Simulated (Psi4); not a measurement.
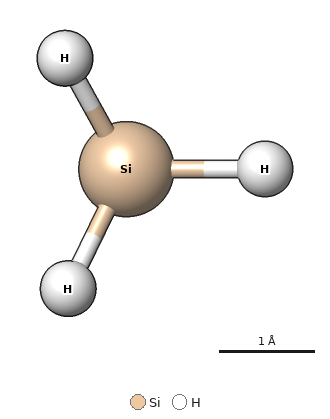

**Figure 1.** The starting structure (ball-and-stick view, seen on its broad side). Bond lengths as drawn: H–Si 1.48 Å.

# Geometry relaxation, with input and output: SiH$_{3}$ (part 1 of 4)

SiH$_{3}$, multiplicity 2, computed with MP2/def2-SVP, UHF (Psi4 1.11).

### Output
```
Psi4 1.11 release

gradient() will perform analytic gradient computation.
    For method 'MP2', SCF Algorithm Type (re)set to DISK_DF.

   => Loading Basis Set <=

    Name: DEF2-SVP
    Role: ORBITAL
    Keyword: BASIS

         ---------------------------------------------------------
                                   SCF
                              UHF Reference
                        1 Threads,   1525 MiB Core
         ---------------------------------------------------------

  ==> Geometry <==

    Molecular point group: c1
    Full point group: C1

    Geometry (in Angstrom), charge = 0, multiplicity = 2:

       Center              X                  Y                   Z               Mass
    ------------   -----------------  -----------------  -----------------  -----------------
         SI          -0.027815610515    -0.029063996961     0.022929347938    27.976926534650
         H           -0.865915610515     0.929136003039    -0.734070652062     1.007825032230
         H            0.821884389485     0.693836003039     1.002929347938     1.007825032230
         H            0.816184389485    -0.816163996961    -0.905370652062     1.007825032230

  Running in c1 symmetry.

  Rotational constants: A =      4.69494  B =      4.68039  C =      2.82740 [cm^-1]
  Rotational constants: A = 140750.62768  B = 140314.44135  C =  84763.28529 [MHz]
  Nuclear repulsion =   15.645998230225018

  Charge       = 0
  Multiplicity = 2
  Electrons    = 17
  Nalpha       = 9
  Nbeta        = 8

  ==> Algorithm <==

  SCF Algorithm Type is DISK_DF.
  DIIS enabled.
  MOM disabled.
  Fractional occupation disabled.
  Guess Type is SAD.
  Energy threshold   = 1.00e-10
  Density threshold  = 1.00e-10
  Integral threshold = 1.00e-12

  ==> Primary Basis <==

  Basis Set: DEF2-SVP
    Blend: DEF2-SVP
    Number of shells: 17
    Number of basis functions: 33
    Number of Cartesian functions: 34
    Spherical Harmonics?: true
    Max angular momentum: 2

   => Loading Basis Set <=

    Name: (DEF2-SVP AUX)
    Role: JKFIT
    Keyword: DF_BASIS_SCF

  ==> Integral Setup <==

  ==> DiskDFJK: Density-Fitted J/K Matrices <==

    J tasked:                  Yes
    K tasked:                  Yes
    wK tasked:                  No
    Integrals threads:           1
    Memory [MiB]:             1144
    Algorithm:                Core
    Integral Cache:           SAVE
    Schwarz Cutoff:          1E-12
    Fitting Condition:       1E-10

   => Auxiliary Basis Set <=

  Basis Set: (DEF2-SVP AUX)
    Blend: DEF2-UNIVERSAL-JKFIT
    Number of shells: 56
    Number of basis functions: 182
    Number of Cartesian functions: 215
    Spherical Harmonics?: true
    Max angular momentum: 4

  Minimum eigenvalue in the overlap matrix is 2.0491775478E-02.
  Reciprocal condition number of the overlap matrix is 5.3258186558E-03.
    Using symmetric orthogonalization.

  ==> Pre-Iterations <==

  SCF Guess: Superposition of Atomic Densities via on-the-fly atomic UHF (no occupation information).

   -------------------------
    Irrep   Nso     Nmo
   -------------------------
     A         33      33
   -------------------------
    Total      33      33
   -------------------------

  ==> Iterations <==

                           Total Energy        Delta E     RMS |[F,P]|

   @DF-UHF iter SAD:  -290.00882205205289   -2.90009e+02   0.00000e+00
   @DF-UHF iter   1:  -290.51559846827161   -5.06776e-01   3.25519e-03 DIIS/ADIIS
   @DF-UHF iter   2:  -290.53129823699931   -1.56998e-02   1.11213e-03 DIIS/ADIIS
   @DF-UHF iter   3:  -290.53380915556750   -2.51092e-03   2.52648e-04 DIIS/ADIIS
   @DF-UHF iter   4:  -290.53397037202467   -1.61216e-04   7.42558e-05 DIIS
   @DF-UHF iter   5:  -290.53398601272835   -1.56407e-05   2.20787e-05 DIIS
   @DF-UHF iter   6:  -290.53398735518124   -1.34245e-06   5.46243e-06 DIIS
   @DF-UHF iter   7:  -290.53398741732235   -6.21411e-08   1.22466e-06 DIIS
   @DF-UHF iter   8:  -290.53398742018351   -2.86116e-09   3.60617e-07 DIIS
   @DF-UHF iter   9:  -290.53398742052474   -3.41231e-10   1.68762e-07 DIIS
   @DF-UHF iter  10:  -290.53398742062228   -9.75433e-11   3.99417e-08 DIIS
   @DF-UHF iter  11:  -290.53398742062672   -4.43379e-12   7.97202e-09 DIIS
   @DF-UHF iter  12:  -290.53398742062677   -5.68434e-14   2.35561e-09 DIIS
   @DF-UHF iter  13:  -290.53398742062689   -1.13687e-13   3.38761e-10 DIIS
   @DF-UHF iter  14:  -290.53398742062677    1.13687e-13   9.08916e-11 DIIS
  Energy and wave function converged.

  ==> Post-Iterations <==

   @Spin Contamination Metric:   3.860875150E-03
   @S^2 Expected:                7.500000000E-01
   @S^2 Observed:                7.538608751E-01
   @S   Expected:                5.000000000E-01
   @S   Observed:                5.000000000E-01

    Orbital Energies [Eh]
    ---------------------

    Alpha Occupied:

       1A    -68.763010     2A     -6.137686     3A     -4.254000
       4A     -4.244295     5A     -4.244274     6A     -0.729452
       7A     -0.491902     8A     -0.491374     9A     -0.340101

    Alpha Virtual:

      10A      0.166841    11A      0.167048    12A      0.207040
      13A      0.283625    14A      0.456675    15A      0.457103
      16A      0.515862    17A      0.603605    18A      0.603614
      19A      0.701294    20A      0.701503    21A      0.703535
      22A      0.858050    23A      1.148151    24A      1.150498
      25A      1.628734    26A      1.739199    27A      1.739328
      28A      1.890304    29A      1.994149    30A      1.995327
      31A      2.251693    32A      2.478697    33A      2.481191

    Beta Occupied:

       1A    -68.757010     2A     -6.128748     3A     -4.240178
       4A     -4.240157     5A     -4.231786     6A     -0.683129
       7A     -0.483834     8A     -0.483303

    Beta Virtual:

       9A      0.047950    10A      0.195882    11A      0.196097
      12A      0.224845    13A      0.308131    14A      0.460471
      15A      0.460909    16A      0.597438    17A      0.645657
      18A      0.645669    19A      0.725230    20A      0.725440
      21A      0.735241    22A      0.889302    23A      1.158233
      24A      1.160572    25A      1.629611    26A      1.747219
      27A      1.747367    28A      1.894308    29A      1.998734
      30A      1.999905    31A      2.255336    32A      2.483545
      33A      2.486065

    Final Occupation by Irrep:
              A
    DOCC [     8 ]
    SOCC [     1 ]
    NA   [     9 ]
    NB   [     8 ]

  @DF-UHF Final Energy:  -290.53398742062677

   => Energetics <=

    Nuclear Repulsion Energy =             15.6459982302250182
    One-Electron Energy =                -433.4157309400586655
    Two-Electron Energy =                 127.2357452892068466
    Total Energy =                       -290.5339874206267723

  UHF NO Occupations:
  HONO-2 :    7  A 1.9997930
  HONO-1 :    8  A 1.9984833
  HONO-0 :    9  A 1.0000000
  LUNO+0 :   10  A 0.0015167
  LUNO+1 :   11  A 0.0002070
  LUNO+2 :   12  A 0.0002064
  LUNO+3 :   13  A 0.0000012

Computation Completed

Properties will be evaluated at   0.000000,   0.000000,   0.000000 [a0]

Properties computed using the SCF density matrix

 Multipole Moments:

 ------------------------------------------------------------------------------------
     Multipole            Electronic (a.u.)      Nuclear  (a.u.)        Total (a.u.)
 ------------------------------------------------------------------------------------

 L = 1.  Multiply by 2.5417464519 to convert [e a0] to [Debye]
 Dipole X            :         -0.7819883            0.7232636           -0.0587247
 Dipole Y            :         -0.8169057            0.7557243           -0.0611814
 Dipole Z            :          0.6421902           -0.5962106            0.0459795
 Magnitude           :                                                    0.0964670

 ------------------------------------------------------------------------------------

	total time  =          1 seconds =       0.02 minutes
  Constructing Basis Sets for DFOCC...

   => Loading Basis Set <=

    Name: (DEF2-SVP AUX)
    Role: RIFIT
    Keyword: DF_BASIS_CC

  Module DFOCC Options:
  ----------------------------------------------------------------------------
  ACTIVE                        => (empty)
  BASIS_RELATIVISTIC            => (empty)
  BENCH                         => (empty)
  CC_DIIS_MAX_VECS              => (empty)
  CC_DIIS_MIN_VECS              => (empty)
  CC_LAMBDA                     => (empty)
  CC_MAXITER                    => (empty)
  CC_TYPE                       => (empty)
  CHOLESKY                      => (empty)
  CHOLESKY_TOLERANCE            => (empty)
  CI_TYPE                       => (empty)
  COMPUT_S2                     => (empty)
  CUBEPROP_BASIS_FUNCTIONS      => (empty)
  CUBEPROP_FILEPATH             => (empty)
  CUBEPROP_ISOCONTOUR_THRESHOLD => (empty)
  CUBEPROP_ORBITALS             => (empty)
  CUBEPROP_TASKS                => (empty)
  CUBIC_BASIS_TOLERANCE         => (empty)
  CUBIC_BLOCK_MAX_POINTS        => (empty)
  CUBIC_GRID_OVERAGE            => (empty)
  CUBIC_GRID_SPACING            => (empty)
  CUTOFF                        => (empty)
  DDX                           => (empty)
  DEBUG                         => (empty)
  DERTYPE                       => FIRST           !
  DF_BASIS_CC                   => (empty)
  DIE_IF_NOT_CONVERGED          => (empty)
  DKH_ORDER                     => (empty)
  DOCC                          => (empty)
  DO_DIIS                       => (empty)
  DO_LEVEL_SHIFT                => (empty)
  DO_SCS                        => FALSE           !
  DO_SOS                        => FALSE           !
  E3_SCALE                      => (empty)
  EKT_IP                        => (empty)
  EXTERNAL_POTENTIAL_SYMMETRY   => (empty)
  E_CONVERGENCE                 => 1e-08           !
  FREEZE_CORE                   => (empty)
  FREEZE_CORE_POLICY            => (empty)
  FROZEN_DOCC                   => (empty)
  FROZEN_UOCC                   => (empty)
  HESS_TYPE                     => (empty)
  INTEGRAL_CUTOFF               => (empty)
  INTEGRAL_PACKAGE              => (empty)
  LEVEL_SHIFT                   => (empty)
  LINEQ_SOLVER                  => (empty)
  LITERAL_CFOUR                 => (empty)
  LS_THC_BASIS_TOLERANCE        => (empty)
  LS_THC_DF                     => (empty)
  LS_THC_PRUNING_SCHEME         => (empty)
  LS_THC_RADIAL_POINTS          => (empty)
  LS_THC_SPHERICAL_POINTS       => (empty)
  LS_THC_S_EPSILON              => (empty)
  LS_THC_WEIGHTS_TOLERANCE      => (empty)
  MAT_NUM_COLUMN_PRINT          => (empty)
  MAX_MOGRAD_CONVERGENCE        => (empty)
  MAX_RADIAL_MOMENT             => (empty)
  MBIS_D_CONVERGENCE            => (empty)
  MBIS_MAXITER                  => (empty)
  MBIS_PRUNING_SCHEME           => (empty)
  MBIS_RADIAL_POINTS            => (empty)
  MBIS_SPHERICAL_POINTS         => (empty)
  MOLDEN_WITH_VIRTUAL           => (empty)
  MOLDEN_WRITE                  => (empty)
  MO_DIIS_NUM_VECS              => (empty)
  MO_MAXITER                    => (empty)
  MO_STEP_MAX                   => (empty)
  MP2_AMP_TYPE                  => (empty)
  MP2_OS_SCALE                  => (empty)
  MP2_SOS_SCALE                 => (empty)
  MP2_SOS_SCALE2                => (empty)
  MP2_SS_SCALE                  => (empty)
  MP2_TYPE                      => (empty)
  MP_TYPE                       => (empty)
  NAT_ORBS                      => FALSE           !
  NUM_FROZEN_DOCC               => 5               !
  NUM_FROZEN_UOCC               => (empty)
  NUM_GPUS                      => (empty)
  OCC_ORBS_PRINT                => (empty)
  OEPROP                        => (empty)
  OO_SCALE                      => (empty)
  OPT_METHOD                    => (empty)
  ORBITAL_OPTIMIZER_PACKAGE     => (empty)
  ORB_OPT                       => FALSE           !
  ORB_RESP_SOLVER               => (empty)
  ORTH_TYPE                     => (empty)
  PARENT_SYMMETRY               => (empty)
  PCG_BETA_TYPE                 => (empty)
  PCG_CONVERGENCE               => (empty)
  PCG_MAXITER                   => (empty)
  PCM                           => (empty)
  PE                            => (empty)
  PPL_TYPE                      => (empty)
  PRINT                         => (empty)
  PRINT_NOONS                   => (empty)
  PROPERTIES                    => (empty)
  PROPERTIES_ORIGIN             => (empty)
  PUREAM                        => (empty)
  QCHF                          => (empty)
  QC_MODULE                     => (empty)
  RAS1                          => (empty)
  RAS2                          => (empty)
  RAS3                          => (empty)
  RAS4                          => (empty)
  READ_SCF_3INDEX               => (empty)
  REGULARIZATION                => (empty)
  REG_PARAM                     => (empty)
  RELATIVISTIC                  => (empty)
  REMP_A                        => (empty)
  RESTRICTED_DOCC               => (empty)
  RESTRICTED_UOCC               => (empty)
  RMS_MOGRAD_CONVERGENCE        => (empty)
  R_CONVERGENCE                 => (empty)
  SCF_TYPE                      => DISK_DF         !
  SCREENING                     => (empty)
  SCS_TYPE                      => (empty)
  SOCC                          => (empty)
  SOS_TYPE                      => (empty)
  TRIPLES_IABC_TYPE             => (empty)
  WFN                           => (empty)
  WFN_TYPE                      => DF-OMP2         !
  WRITER_FILE_LABEL             => (empty)
  ZORA_BASIS_TOLERANCE          => (empty)
  ZORA_NR_DEBUG                 => (empty)
  ZORA_PRUNING_SCHEME           => (empty)
  ZORA_RADIAL_POINTS            => (empty)
  ZORA_SPHERICAL_POINTS         => (empty)

	Warning: cc_lambda option is changed to TRUE
	For this residual convergence, default PCG convergence is:     1.00e-07
	For this energy convergence, default residual convergence is:     3.16e-07

 ==============================================================================
 ==============================================================================
 ==============================================================================

                       DF-MP2

 ==============================================================================
 ==============================================================================
 ==============================================================================

	MO spaces...

	 FC   AOCC   BOCC  AVIR   BVIR   FV
	------------------------------------------
	  5     4     3    24     25     0
	Reading DF integrals from disk ...
	Number of basis functions in the DF-HF basis: 182
	Number of basis functions in the DF-CC basis: 104

	Minimum required memory for amplitudes:      0.21 MB
```

The Psi4 run behind this (4 atoms in its input) took 8.7 s of wall time on one thread of Intel Xeon Platinum 8259CL (Skylake/Cascade Lake). The host was shared with other jobs.
